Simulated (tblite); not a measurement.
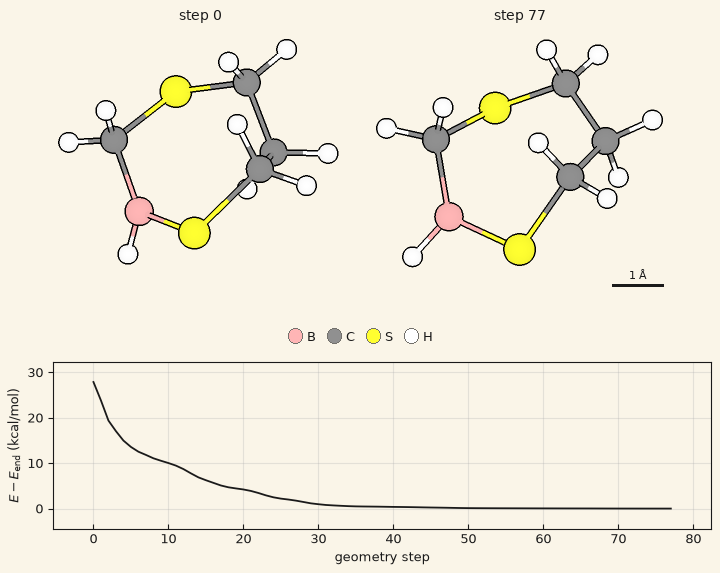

First and last geometry of a relaxation of C4H9BS2, with the history of the run. The picture is a ball-and-stick view, seen at a tilt.

These are results of tblite 0.8.0, GFN2-xTB geometry optimisation, gas phase, not measurements. 

> What do the curves and the structures tell?

It converged. Over 77 geometry steps the energy falls by 27.9 kcal/mol. The atom that moves furthest after the best rigid fit is an H atom (1.07 Å). Largest moves by element: H 1.07 Å, S 0.74 Å, C 0.38 Å, B 0.21 Å. Among the contacts that change: B–S 1.899 → 1.756 Å, C–H 1.126 → 1.092 Å, C–S 1.817 → 1.847 Å, C–C 1.509 → 1.523 Å. Bond angles that change, for instance: S–C–H 113.5° → 103.8°, S–C–C 105.9° → 115.5°, B–C–H 107.6° → 116.7°. Among other motions, torsion angles change about B–S by about 45°, C–C by about 45°, C–S by about 35°.

| step | E − E(0), kcal/mol |
| --- | --- |
| 0 | 0.00 |
| 1 | -4.06 |
| 2 | -8.49 |
| 3 | -10.83 |
| 4 | -12.90 |
| 5 | -14.30 |
| 6 | -15.35 |
| 7 | -16.06 |
| 8 | -16.80 |
| 9 | -17.34 |
| 10 | -17.85 |
| 14 | -21.00 |
| 17 | -22.79 |
| 21 | -23.99 |
| 24 | -25.39 |
| 28 | -26.42 |
| 31 | -27.08 |
| 35 | -27.39 |
| 38 | -27.45 |
| 42 | -27.55 |
| 45 | -27.64 |
| 49 | -27.75 |
| 52 | -27.79 |
| 56 | -27.81 |
| 59 | -27.83 |
| 63 | -27.84 |
| 66 | -27.85 |
| 70 | -27.87 |
| 73 | -27.87 |
| 77 | -27.87 |

Time and hardware: the GFN2-xTB geometry optimisation behind this (16 atoms in its input) took 0.55 s on one thread of Arm Neoverse V1, with a peak memory of 0.18 GiB. The host was shared, so the time is rough.
